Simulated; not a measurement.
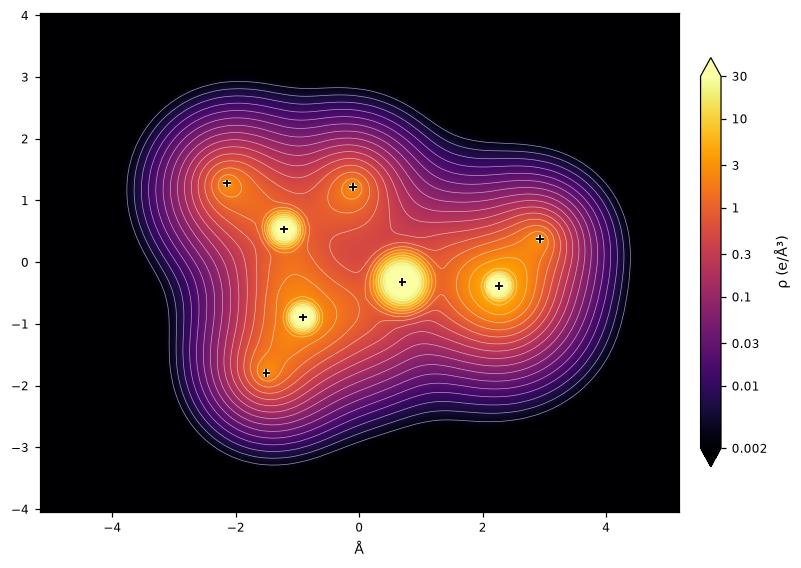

The electron density on a plane through atoms (crosses mark nuclei in the plane).

Level of theory: RKS PBE0-D4/def2-TZVPP.

Candidates:
A. CH₄BNSi
B. F₂H₄NSi···H
C. Cl₂H₅NSi

Which system is this?

Candidate A: CH₄BNSi on the molecular plane, which holds B, C, Si, N and H. C–B (1.46 Å): the density is about 1.6 e/Å³ at the midpoint. Si–N (1.57 Å): ρ at the midpoint is about 1.4 e/Å³.

Run times: 3 timed runs behind this (PBE0-D4/def2-TZVPP) took 0.8 to 2.9 s of wall time each, on 2 to 4 threads of various AMD EPYC, Arm Neoverse and Intel Xeon processors. Shared hosts; development build.
